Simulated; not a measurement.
## Molecular dynamics, with input and output: TiHClOF2 (part 1 of 3)

The run: molecular dynamics of TiHClOF2. Method and program: RHF/def2-SVP.

It belongs to a series of runs on one base structure; here: dynamics from the start.

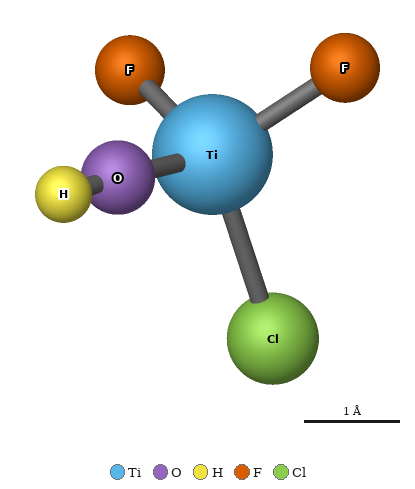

The structure as given in the input (ball-and-stick view, seen at a tilt). Sticks mark near contacts. Bond lengths as drawn: Cl–Ti 2.21 Å, F–Ti 1.73 Å, H–O 0.94 Å and O–Ti 1.72 Å.

Input:
```yaml
crystal:
  periodic: [false, false, false]
  atoms:
    - { symbol: Ti, position_ang: [-0.096284, -0.048365, -0.032591] }
    - { symbol: O, position_ang: [-0.325438, -0.08491, 1.668187] }
    - { symbol: H, position_ang: [-0.503896, -0.125299, 2.595012] }
    - { symbol: F, position_ang: [1.590457, -0.016328, -0.393558] }
    - { symbol: F, position_ang: [-0.815218, 1.376678, -0.686946] }
    - { symbol: Cl, position_ang: [-1.01162, -1.823777, -0.981004] }
basis:
  gaussian: { orbitals: def2-SVP }
hamiltonian:
  xc: hf
md:
  timestep: 0.25
  n_steps: 150
  ensemble: nvt_nose_hoover
  temperature: 1000.0
  initial_velocities: maxwell_boltzmann
  seed: 23366
  nose_hoover: { tau: 100.0, chain_length: 5 }
```

Run on 1 thread of Arm Neoverse V1, 24 GiB of memory available, shared host.

Command:
```bash
dft run input.yaml --threads 1 --pin off --max-ram 2048MiB --backend cpu --events-out ev --progress --plain --runs-dir out
```

The program's output:
```
Engine: dft, aarch64-unknown-linux-gnu
Functional definition: HF
  exchange = exact_x
  correlation = 0
1039 factors; integrals over basis functions are off by at most 6.6e-4 eV
mean field evaluation 1: about -43039.8170 eV, gradient 6.3e1 eV
mean field evaluation 2: about -43039.9091 eV, gradient 6.3e1 eV
mean field evaluation 4: about -43048.0909 eV, gradient 4.2e0 eV
mean field evaluation 8: about -43048.1686 eV, gradient 1.6e-1 eV
mean field -43048.16882042 eV, -1581.9910250537 hartree, gradient 7.2e-5 eV, S^2 0.000000; 0 other end points of the search recorded, 0 dependent functions left out
the calculation of the forces begins
reference -43048.16882042 eV, -1581.9910250537 hartree; 33, 33 occupied and 63, 63 virtual orbitals, 1039 factors
md step     0: t =     0.00 fs  T =  1000.0 K  F+E_penalty+E_count = -43048.16882042 eV  E_kin = 0.517040 eV  conserved = -43047.65178043 eV  (40 SCF iters)
these checks for a lower state are left out or cut short: starts, cluster_reference, orbital_swaps, neighbouring_geometries, increment
1039 factors; integrals over basis functions are off by at most 6.8e-4 eV
mean field evaluation 16: about -43048.1682 eV, gradient 1.5e-3 eV
mean field -43048.16821188 eV, -1581.9910026900 hartree, gradient 1.5e-5 eV, S^2 0.000000; 0 other end points of the search recorded, 0 dependent functions left out
the calculation of the forces begins
reference -43048.16821188 eV, -1581.9910026900 hartree; 33, 33 occupied and 63, 63 virtual orbitals, 1039 factors
md step     1: t =     0.25 fs  T =   998.8 K  F+E_penalty+E_count = -43048.16821188 eV  E_kin = 0.516437 eV  conserved = -43047.65177513 eV  (43 SCF iters)
[... from here on the SCF iterations and repeated set-up lines of each step are left out, up to the last step ...]
md step     2: t =     0.50 fs  T =   995.4 K  F+E_penalty+E_count = -43048.16642443 eV  E_kin = 0.514661 eV  conserved = -43047.65176305 eV  (43 SCF iters)
md step     3: t =     0.75 fs  T =   990.1 K  F+E_penalty+E_count = -43048.16364401 eV  E_kin = 0.511898 eV  conserved = -43047.65174630 eV  (43 SCF iters)
md step     4: t =     1.00 fs  T =   983.3 K  F+E_penalty+E_count = -43048.16013208 eV  E_kin = 0.508405 eV  conserved = -43047.65172743 eV  (43 SCF iters)
md step     5: t =     1.25 fs  T =   975.7 K  F+E_penalty+E_count = -43048.15618548 eV  E_kin = 0.504477 eV  conserved = -43047.65170900 eV  (43 SCF iters)
md step     6: t =     1.50 fs  T =   967.8 K  F+E_penalty+E_count = -43048.15209529 eV  E_kin = 0.500403 eV  conserved = -43047.65169334 eV  (43 SCF iters)
md step     7: t =     1.75 fs  T =   960.1 K  F+E_penalty+E_count = -43048.14810949 eV  E_kin = 0.496429 eV  conserved = -43047.65168227 eV  (43 SCF iters)
md step     8: t =     2.00 fs  T =   953.0 K  F+E_penalty+E_count = -43048.14440346 eV  E_kin = 0.492729 eV  conserved = -43047.65167701 eV  (43 SCF iters)
md step     9: t =     2.25 fs  T =   946.5 K  F+E_penalty+E_count = -43048.14106057 eV  E_kin = 0.489386 eV  conserved = -43047.65167800 eV  (43 SCF iters)
md step    10: t =     2.50 fs  T =   940.7 K  F+E_penalty+E_count = -43048.13806435 eV  E_kin = 0.486384 eV  conserved = -43047.65168482 eV  (44 SCF iters)
md step    11: t =     2.75 fs  T =   935.3 K  F+E_penalty+E_count = -43048.13530347 eV  E_kin = 0.483613 eV  conserved = -43047.65169683 eV  (43 SCF iters)
md step    12: t =     3.00 fs  T =   930.1 K  F+E_penalty+E_count = -43048.13258679 eV  E_kin = 0.480883 eV  conserved = -43047.65171220 eV  (44 SCF iters)
md step    13: t =     3.25 fs  T =   924.4 K  F+E_penalty+E_count = -43048.12967064 eV  E_kin = 0.477953 eV  conserved = -43047.65172876 eV  (43 SCF iters)
md step    14: t =     3.50 fs  T =   917.8 K  F+E_penalty+E_count = -43048.12629372 eV  E_kin = 0.474564 eV  conserved = -43047.65174401 eV  (43 SCF iters)
md step    15: t =     3.75 fs  T =   909.9 K  F+E_penalty+E_count = -43048.12221690 eV  E_kin = 0.470479 eV  conserved = -43047.65175531 eV  (43 SCF iters)
md step    16: t =     4.00 fs  T =   900.4 K  F+E_penalty+E_count = -43048.11726387 eV  E_kin = 0.465525 eV  conserved = -43047.65176065 eV  (43 SCF iters)
md step    17: t =     4.25 fs  T =   888.9 K  F+E_penalty+E_count = -43048.11135524 eV  E_kin = 0.459623 eV  conserved = -43047.65175843 eV  (43 SCF iters)
md step    18: t =     4.50 fs  T =   875.8 K  F+E_penalty+E_count = -43048.10453177 eV  E_kin = 0.452814 eV  conserved = -43047.65174827 eV  (66 SCF iters)
md step    19: t =     4.75 fs  T =   861.2 K  F+E_penalty+E_count = -43048.09695944 eV  E_kin = 0.445265 eV  conserved = -43047.65173114 eV  (44 SCF iters)
md step    20: t =     5.00 fs  T =   845.7 K  F+E_penalty+E_count = -43048.08891350 eV  E_kin = 0.437247 eV  conserved = -43047.65170935 eV  (44 SCF iters)
md step    21: t =     5.25 fs  T =   829.9 K  F+E_penalty+E_count = -43048.08074145 eV  E_kin = 0.429105 eV  conserved = -43047.65168647 eV  (43 SCF iters)
md step    22: t =     5.50 fs  T =   814.6 K  F+E_penalty+E_count = -43048.07280865 eV  E_kin = 0.421200 eV  conserved = -43047.65166603 eV  (43 SCF iters)
md step    23: t =     5.75 fs  T =   800.4 K  F+E_penalty+E_count = -43048.06543850 eV  E_kin = 0.413853 eV  conserved = -43047.65165181 eV  (44 SCF iters)
md step    24: t =     6.00 fs  T =   787.7 K  F+E_penalty+E_count = -43048.05885576 eV  E_kin = 0.407285 eV  conserved = -43047.65164627 eV  (43 SCF iters)
md step    25: t =     6.25 fs  T =   776.7 K  F+E_penalty+E_count = -43048.05314814 eV  E_kin = 0.401584 eV  conserved = -43047.65165022 eV  (44 SCF iters)
md step    26: t =     6.50 fs  T =   767.2 K  F+E_penalty+E_count = -43048.04825372 eV  E_kin = 0.396689 eV  conserved = -43047.65166259 eV  (43 SCF iters)
md step    27: t =     6.75 fs  T =   758.9 K  F+E_penalty+E_count = -43048.04397767 eV  E_kin = 0.392407 eV  conserved = -43047.65168070 eV  (43 SCF iters)
md step    28: t =     7.00 fs  T =   751.3 K  F+E_penalty+E_count = -43048.04003393 eV  E_kin = 0.388457 eV  conserved = -43047.65170088 eV  (43 SCF iters)
md step    29: t =     7.25 fs  T =   743.7 K  F+E_penalty+E_count = -43048.03610249 eV  E_kin = 0.384522 eV  conserved = -43047.65171929 eV  (43 SCF iters)
md step    30: t =     7.50 fs  T =   735.6 K  F+E_penalty+E_count = -43048.03188969 eV  E_kin = 0.380311 eV  conserved = -43047.65173268 eV  (43 SCF iters)
md step    31: t =     7.75 fs  T =   726.5 K  F+E_penalty+E_count = -43048.02717948 eV  E_kin = 0.375611 eV  conserved = -43047.65173884 eV  (44 SCF iters)
md step    32: t =     8.00 fs  T =   716.2 K  F+E_penalty+E_count = -43048.02186757 eV  E_kin = 0.370319 eV  conserved = -43047.65173704 eV  (44 SCF iters)
md step    33: t =     8.25 fs  T =   704.9 K  F+E_penalty+E_count = -43048.01597405 eV  E_kin = 0.364453 eV  conserved = -43047.65172820 eV  (43 SCF iters)
md step    34: t =     8.50 fs  T =   692.7 K  F+E_penalty+E_count = -43048.00963418 eV  E_kin = 0.358148 eV  conserved = -43047.65171368 eV  (43 SCF iters)
md step    35: t =     8.75 fs  T =   680.1 K  F+E_penalty+E_count = -43048.00307407 eV  E_kin = 0.351626 eV  conserved = -43047.65169582 eV  (43 SCF iters)
md step    36: t =     9.00 fs  T =   667.6 K  F+E_penalty+E_count = -43047.99657441 eV  E_kin = 0.345167 eV  conserved = -43047.65167716 eV  (44 SCF iters)
md step    37: t =     9.25 fs  T =   655.8 K  F+E_penalty+E_count = -43047.99042997 eV  E_kin = 0.339063 eV  conserved = -43047.65166017 eV  (43 SCF iters)
md step    38: t =     9.50 fs  T =   645.2 K  F+E_penalty+E_count = -43047.98491034 eV  E_kin = 0.333580 eV  conserved = -43047.65164719 eV  (44 SCF iters)
md step    39: t =     9.75 fs  T =   636.2 K  F+E_penalty+E_count = -43047.98022510 eV  E_kin = 0.328928 eV  conserved = -43047.65163930 eV  (44 SCF iters)
md step    40: t =    10.00 fs  T =   629.0 K  F+E_penalty+E_count = -43047.97650000 eV  E_kin = 0.325230 eV  conserved = -43047.65163763 eV  (44 SCF iters)
md step    41: t =    10.25 fs  T =   623.8 K  F+E_penalty+E_count = -43047.97376164 eV  E_kin = 0.322515 eV  conserved = -43047.65164236 eV  (44 SCF iters)
md step    42: t =    10.50 fs  T =   620.3 K  F+E_penalty+E_count = -43047.97193487 eV  E_kin = 0.320706 eV  conserved = -43047.65165290 eV  (44 SCF iters)
md step    43: t =    10.75 fs  T =   618.2 K  F+E_penalty+E_count = -43047.97085208 eV  E_kin = 0.319639 eV  conserved = -43047.65166800 eV  (43 SCF iters)
md step    44: t =    11.00 fs  T =   617.1 K  F+E_penalty+E_count = -43047.97027366 eV  E_kin = 0.319074 eV  conserved = -43047.65168578 eV  (43 SCF iters)
md step    45: t =    11.25 fs  T =   616.5 K  F+E_penalty+E_count = -43047.96991832 eV  E_kin = 0.318734 eV  conserved = -43047.65170391 eV  (43 SCF iters)
md step    46: t =    11.50 fs  T =   615.7 K  F+E_penalty+E_count = -43047.96950050 eV  E_kin = 0.318335 eV  conserved = -43047.65171982 eV  (43 SCF iters)
md step    47: t =    11.75 fs  T =   614.3 K  F+E_penalty+E_count = -43047.96877094 eV  E_kin = 0.317630 eV  conserved = -43047.65173083 eV  (43 SCF iters)
md step    48: t =    12.00 fs  T =   612.0 K  F+E_penalty+E_count = -43047.96755643 eV  E_kin = 0.316449 eV  conserved = -43047.65173541 eV  (43 SCF iters)
md step    49: t =    12.25 fs  T =   608.7 K  F+E_penalty+E_count = -43047.96578929 eV  E_kin = 0.314724 eV  conserved = -43047.65173224 eV  (68 SCF iters)
md step    50: t =    12.50 fs  T =   604.4 K  F+E_penalty+E_count = -43047.96352489 eV  E_kin = 0.312511 eV  conserved = -43047.65172143 eV  (43 SCF iters)
md step    51: t =    12.75 fs  T =   599.5 K  F+E_penalty+E_count = -43047.96093856 eV  E_kin = 0.309983 eV  conserved = -43047.65170449 eV  (43 SCF iters)
md step    52: t =    13.00 fs  T =   594.6 K  F+E_penalty+E_count = -43047.95830111 eV  E_kin = 0.307408 eV  conserved = -43047.65168423 eV  (43 SCF iters)
md step    53: t =    13.25 fs  T =   590.1 K  F+E_penalty+E_count = -43047.95593439 eV  E_kin = 0.305105 eV  conserved = -43047.65166443 eV  (43 SCF iters)
md step    54: t =    13.50 fs  T =   586.8 K  F+E_penalty+E_count = -43047.95415305 eV  E_kin = 0.303385 eV  conserved = -43047.65164872 eV  (43 SCF iters)
md step    55: t =    13.75 fs  T =   585.0 K  F+E_penalty+E_count = -43047.95320477 eV  E_kin = 0.302492 eV  conserved = -43047.65164045 eV  (43 SCF iters)
md step    56: t =    14.00 fs  T =   585.2 K  F+E_penalty+E_count = -43047.95321960 eV  E_kin = 0.302553 eV  conserved = -43047.65164147 eV  (43 SCF iters)
md step    57: t =    14.25 fs  T =   587.1 K  F+E_penalty+E_count = -43047.95418118 eV  E_kin = 0.303555 eV  conserved = -43047.65165181 eV  (43 SCF iters)
md step    58: t =    14.50 fs  T =   590.5 K  F+E_penalty+E_count = -43047.95592637 eV  E_kin = 0.305333 eV  conserved = -43047.65166967 eV  (43 SCF iters)
md step    59: t =    14.75 fs  T =   594.9 K  F+E_penalty+E_count = -43047.95817311 eV  E_kin = 0.307612 eV  conserved = -43047.65169185 eV  (43 SCF iters)
md step    60: t =    15.00 fs  T =   599.6 K  F+E_penalty+E_count = -43047.96057044 eV  E_kin = 0.310042 eV  conserved = -43047.65171448 eV  (43 SCF iters)
md step    61: t =    15.25 fs  T =   604.0 K  F+E_penalty+E_count = -43047.96275901 eV  E_kin = 0.312269 eV  conserved = -43047.65173383 eV  (43 SCF iters)
md step    62: t =    15.50 fs  T =   607.3 K  F+E_penalty+E_count = -43047.96442967 eV  E_kin = 0.313986 eV  conserved = -43047.65174704 eV  (43 SCF iters)
md step    63: t =    15.75 fs  T =   609.2 K  F+E_penalty+E_count = -43047.96536887 eV  E_kin = 0.314981 eV  conserved = -43047.65175237 eV  (43 SCF iters)
md step    64: t =    16.00 fs  T =   609.6 K  F+E_penalty+E_count = -43047.96548499 eV  E_kin = 0.315162 eV  conserved = -43047.65174994 eV  (43 SCF iters)
md step    65: t =    16.25 fs  T =   608.4 K  F+E_penalty+E_count = -43047.96481132 eV  E_kin = 0.314563 eV  conserved = -43047.65174065 eV  (43 SCF iters)
md step    66: t =    16.50 fs  T =   606.0 K  F+E_penalty+E_count = -43047.96349074 eV  E_kin = 0.313322 eV  conserved = -43047.65172647 eV  (43 SCF iters)
md step    67: t =    16.75 fs  T =   602.8 K  F+E_penalty+E_count = -43047.96174518 eV  E_kin = 0.311660 eV  conserved = -43047.65170985 eV  (43 SCF iters)
md step    68: t =    17.00 fs  T =   599.3 K  F+E_penalty+E_count = -43047.95983668 eV  E_kin = 0.309837 eV  conserved = -43047.65169338 eV  (43 SCF iters)
md step    69: t =    17.25 fs  T =   595.9 K  F+E_penalty+E_count = -43047.95802631 eV  E_kin = 0.308110 eV  conserved = -43047.65167941 eV  (43 SCF iters)
md step    70: t =    17.50 fs  T =   593.2 K  F+E_penalty+E_count = -43047.95653626 eV  E_kin = 0.306700 eV  conserved = -43047.65166986 eV  (43 SCF iters)
md step    71: t =    17.75 fs  T =   591.4 K  F+E_penalty+E_count = -43047.95551884 eV  E_kin = 0.305759 eV  conserved = -43047.65166603 eV  (43 SCF iters)
md step    72: t =    18.00 fs  T =   590.6 K  F+E_penalty+E_count = -43047.95503546 eV  E_kin = 0.305346 eV  conserved = -43047.65166852 eV  (43 SCF iters)
md step    73: t =    18.25 fs  T =   590.7 K  F+E_penalty+E_count = -43047.95504691 eV  E_kin = 0.305424 eV  conserved = -43047.65167717 eV  (43 SCF iters)
md step    74: t =    18.50 fs  T =   591.6 K  F+E_penalty+E_count = -43047.95541587 eV  E_kin = 0.305856 eV  conserved = -43047.65169109 eV  (43 SCF iters)
md step    75: t =    18.75 fs  T =   592.6 K  F+E_penalty+E_count = -43047.95592137 eV  E_kin = 0.306422 eV  conserved = -43047.65170869 eV  (43 SCF iters)
md step    76: t =    19.00 fs  T =   593.5 K  F+E_penalty+E_count = -43047.95628442 eV  E_kin = 0.306846 eV  conserved = -43047.65172785 eV  (43 SCF iters)
md step    77: t =    19.25 fs  T =   593.4 K  F+E_penalty+E_count = -43047.95620247 eV  E_kin = 0.306828 eV  conserved = -43047.65174601 eV  (43 SCF iters)
md step    78: t =    19.50 fs  T =   592.0 K  F+E_penalty+E_count = -43047.95539004 eV  E_kin = 0.306084 eV  conserved = -43047.65176054 eV  (43 SCF iters)
md step    79: t =    19.75 fs  T =   588.7 K  F+E_penalty+E_count = -43047.95362028 eV  E_kin = 0.304391 eV  conserved = -43047.65176910 eV  (42 SCF iters)
md step    80: t =    20.00 fs  T =   583.4 K  F+E_penalty+E_count = -43047.95076211 eV  E_kin = 0.301617 eV  conserved = -43047.65176998 eV  (42 SCF iters)
md step    81: t =    20.25 fs  T =   575.9 K  F+E_penalty+E_count = -43047.94680625 eV  E_kin = 0.297755 eV  conserved = -43047.65176261 eV  (66 SCF iters)
md step    82: t =    20.50 fs  T =   566.5 K  F+E_penalty+E_count = -43047.94187383 eV  E_kin = 0.292924 eV  conserved = -43047.65174773 eV  (43 SCF iters)
md step    83: t =    20.75 fs  T =   555.8 K  F+E_penalty+E_count = -43047.93620365 eV  E_kin = 0.287361 eV  conserved = -43047.65172753 eV  (43 SCF iters)
md step    84: t =    21.00 fs  T =   544.2 K  F+E_penalty+E_count = -43047.93011715 eV  E_kin = 0.281383 eV  conserved = -43047.65170537 eV  (43 SCF iters)
md step    85: t =    21.25 fs  T =   532.5 K  F+E_penalty+E_count = -43047.92396533 eV  E_kin = 0.275338 eV  conserved = -43047.65168521 eV  (43 SCF iters)
md step    86: t =    21.50 fs  T =   521.3 K  F+E_penalty+E_count = -43047.91806664 eV  E_kin = 0.269540 eV  conserved = -43047.65167082 eV  (43 SCF iters)
md step    87: t =    21.75 fs  T =   511.0 K  F+E_penalty+E_count = -43047.91264778 eV  E_kin = 0.264213 eV  conserved = -43047.65166458 eV  (43 SCF iters)
md step    88: t =    22.00 fs  T =   501.8 K  F+E_penalty+E_count = -43047.90780272 eV  E_kin = 0.259451 eV  conserved = -43047.65166826 eV  (43 SCF iters)
md step    89: t =    22.25 fs  T =   493.6 K  F+E_penalty+E_count = -43047.90347425 eV  E_kin = 0.255196 eV  conserved = -43047.65168058 eV  (43 SCF iters)
md step    90: t =    22.50 fs  T =   486.0 K  F+E_penalty+E_count = -43047.89946940 eV  E_kin = 0.251259 eV  conserved = -43047.65169891 eV  (43 SCF iters)
md step    91: t =    22.75 fs  T =   478.4 K  F+E_penalty+E_count = -43047.89549997 eV  E_kin = 0.247356 eV  conserved = -43047.65171954 eV  (43 SCF iters)
```

Timing: the run behind this (6 atoms in its input) needed 6.3 min on one thread of Arm Neoverse V1. The machine was shared, so the time is rough. The program was a development build.
